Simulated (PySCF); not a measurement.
# C4H3NO2S: the cost of one run

Programs: PySCF 2.14.0, with density-fitted response routines of our own. Each step states its level of theory. These are calculated values for one molecule in the gas phase, unless marked as measured. Atoms are numbered from 0 throughout.

## 1. The starting structure

11 atoms, charge 0, multiplicity 1; geometry from: GFN2-xTB. The atoms were then displaced at random by about 0.01 Å, so the start is not that level's minimum.

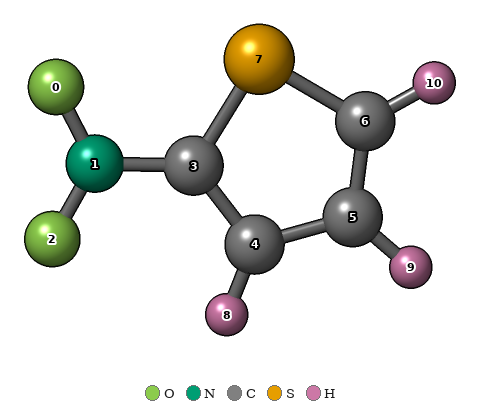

As it starts; oxygen green, nitrogen teal, carbon grey, sulfur amber, hydrogen pink, atoms numbered.

## 2. Relaxing the molecule at PBE0-D3(BJ)/def2-SVP

What the job is given:

```
{"job": {"xc": "PBE0", "basis": "def2-SVP", "d3": "d3bj", "grid": 1, "shake": 0.01, "kind": "geom"}, "charge": 0, "multiplicity": 1}
O      2.586830     1.385960    -0.048970
N      2.075540     0.295180    -0.138330
O      2.682430    -0.733300    -0.307630
C      0.714260     0.207830    -0.038020
C     -0.101860    -0.928940    -0.106410
C     -1.462210    -0.606890     0.044800
C     -1.664760     0.725980     0.212190
S     -0.221860     1.656890     0.193240
H      0.303770    -1.902290    -0.217190
H     -2.247900    -1.345670     0.039940
H     -2.626130     1.219420     0.350720
```

Started as:

```console
OMP_NUM_THREADS=1 python probes_run.py task.json out
```

This one command runs all jobs of the session in turn.

**Question.** How long does this first job take on 1 thread of Arm Neoverse V1, shared host, and how much memory does it need?

About 83 s, with a peak of 0.51 GiB.
